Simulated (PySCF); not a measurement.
## A study: (HBe-mu-Me)2 (C$_{2}$H$_{8}$Be$_{2}$)

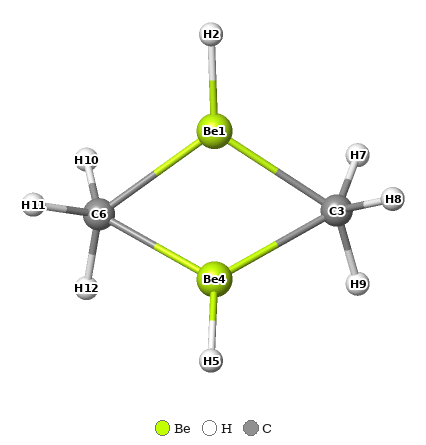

The molecule, with its atoms numbered as below. No frequency check shows the geometry to be a minimum.

Cartesian coordinates (Å):

```
Be1     -0.0002    0.9877    0.3228
H2       0.0001    2.1734    0.8631
C3       1.5614   -0.0001   -0.1781
Be4      0.0002   -0.9877    0.3228
H5      -0.0001   -2.1734    0.8631
C6      -1.5614    0.0001   -0.1780
H7       1.7802    0.8568   -0.8233
H8       2.3595    0.0003    0.5604
H9       1.7806   -0.8560   -0.8232
H10     -1.7806    0.8559   -0.8233
H11     -2.3595   -0.0003    0.5604
H12     -1.7802   -0.8568   -0.8233
```

Part 1: Bonding charge

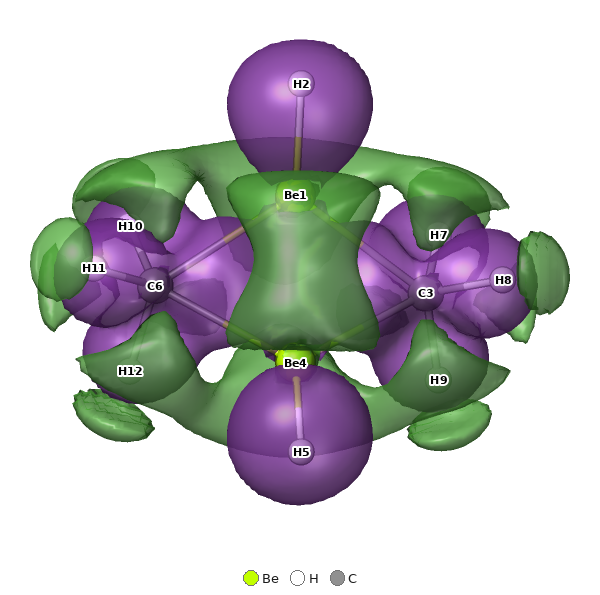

Deformation density (molecule less spherical, spin-averaged free atoms at the same positions), surfaces at ±0.04 e/Å³; purple: gain, green: loss.

PySCF calculation, ωB97X/def2-SVPD, gas phase; geometry: GFN2-xTB.

> Describe the bonding that the map shows.

C3–H8 and C6–H11: +0.65 e/Å³ at the bond critical point (bond length 1.09 Å). C6–H10, C3–H9, C3–H7 and C6–H12: +0.60 e/Å³ at the bond critical point (bond length 1.09 Å). Be1–H2 and Be4–H5: +0.29 e/Å³ at the bond critical point (bond length 1.30 Å). C3–Be4, Be1–C6, Be1–C3 and Be4–C6: +0.07 e/Å³ at the bond critical point (bond length 1.91 Å). C3–C6: +0.05 e/Å³ at the bond critical point (bond length 3.12 Å). In all, 2.6 electrons gather in the regions of gain relative to the promolecule. A small or negative value marks a very polar bond, one between electron-rich atoms, whose free-atom densities already overlap strongly, a long bond to a heavier atom, or a closed-shell contact such as a hydrogen bond.

> Where do the Hirshfeld charges lie?

The highest Hirshfeld charge is on Be1 and Be4 (+0.26 e), the lowest on C3 and C6 (−0.22 e).

Part 2: Bond critical points

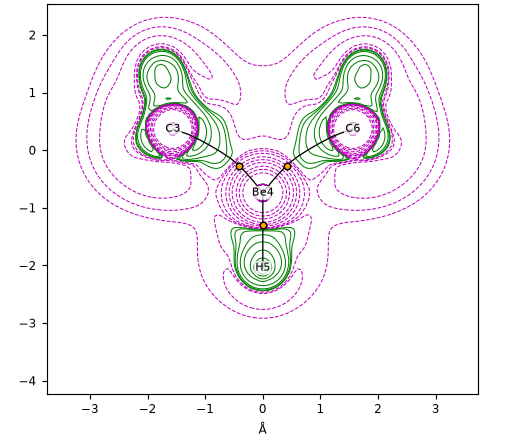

Negative Laplacian of the density (−∇²ρ) in the plane of C3, Be4, H5 and C6 (solid green lines positive, dashed magenta lines negative, contours at ±0.02 to ±8 a.u.), with bond paths and bond critical points (dots).

> Sort the bonds in the plane by the sign of ∇²ρ at their critical points.

At none is it concentrated. Depleted (∇²ρ > 0): Be4–H5 (+0.25 a.u., H = −0.039); C3–Be4 and Be4–C6 (+0.18 a.u., H = −0.014). A positive Laplacian with negative H is typical of metal–ligand bonds.

> Where along C3–Be4 does the critical point lie?

1.32 Å from C3 and 0.63 Å from Be4.

Part 3: Local ionisation energy

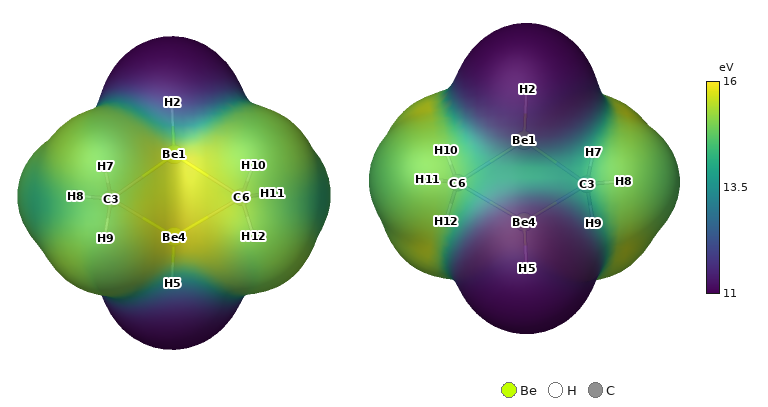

Average local ionisation energy on the surface of electron density 0.001 a.u. (back view left, front view right).

> Locate the minima of the map.

The lowest value is 11.0 eV, 1.6 Å from H2, and at like points elsewhere. Further minima include 14.2 eV, near H11 (1.78 Å), H12 (1.82 Å) and H10 (1.98 Å), over C6 (2.0 Å), and at like points elsewhere. For comparison, the highest occupied orbital lies at −10.8 eV.

Part 4: Excited states

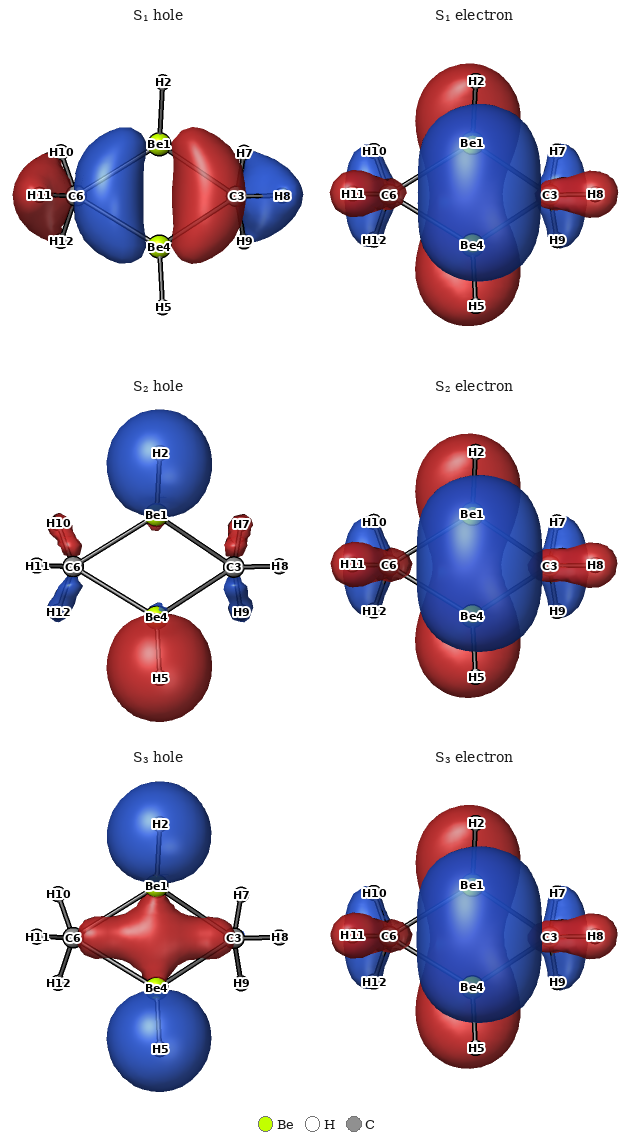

Leading natural transition orbitals (TDA singlet states).

Level of theory: BHandHLYP/def2-SVP (PySCF), at a geometry from GFN2-xTB. Without diffuse functions Rydberg states are missing, so the states' numbers hold for this basis only.

> Give the energy and character of each state.

By state:
- S₁: 6.22 eV (199 nm), f = 0.011, ligand-to-metal charge transfer; the leading pair carries 99 %; hole on C3 and C6 (29 % each) and Be1 and Be4 (11 % each), electron on Be1 and Be4 (32 % each) and C3 and C6 (7 % each); their centroids lie 0.4 Å apart.
- S₂: 6.38 eV (194 nm), f = 0.029, mixed metal–ligand; the leading pair carries 96 %; hole on H2 and H5 (27 % each) and Be1 and Be4 (17 % each), electron on Be1 and Be4 (32 % each) and C3 and C6 (7 % each); their centroids lie 0.3 Å apart.
- S₃: 6.48 eV (191 nm), f = 0.053, mixed metal–ligand; the leading pair carries 95 %; hole on H2 and H5 (26 % each) and Be1 and Be4 (18 % each), electron on Be1 and Be4 (32 % each) and C3 and C6 (7 % each); their centroids lie 0.2 Å apart.

Cost: of two timed runs behind this (inputs of 12 atoms), the shorter took 30 s of wall time and the longer 4 min, on one thread of AMD EPYC (Zen 3). The hosts were shared, so the times are rough.
